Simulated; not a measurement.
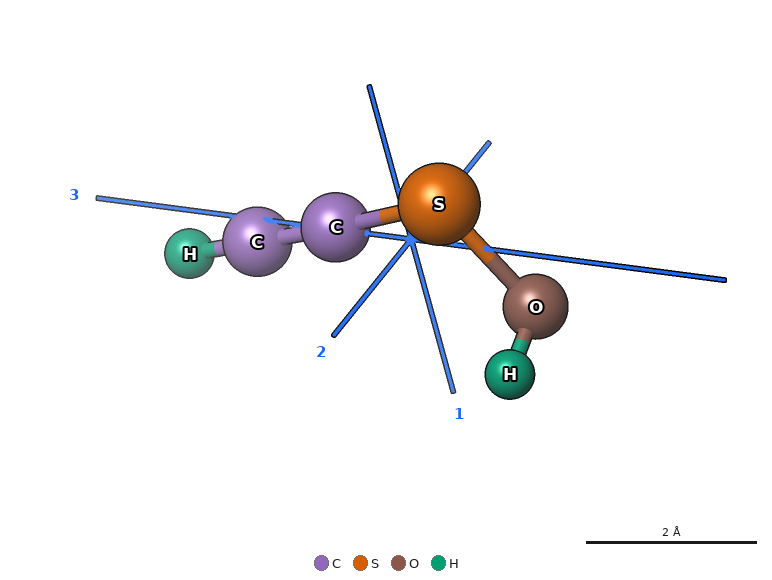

The three principal axes of inertia are drawn and numbered. Distant atoms are faded towards the background colour. The computed structure is the end point of a PBE-D4/def2-SVP optimisation. No frequency run is at hand to confirm it as a minimum. Masses are those of the most abundant isotopes; constants are for the rigid equilibrium geometry.

Q: Which line is the a axis (least moment of inertia), which b and which c?

A: a is line 3, b is line 1, c is line 2; the moments are 26.4, 130, 155 u Å².

Q: What kind of rotor is it, and what are its rotational constants in GHz?

A: An asymmetric top (C1): A = 19.1, B = 3.90, C = 3.27 GHz. Ray's parameter κ is −0.92, close to the prolate limit.

Timing: the run behind this (6 atoms in its input) took 4.8 s on 2 threads of AMD EPYC 7R13. The host was shared with other jobs. The program was a development build.
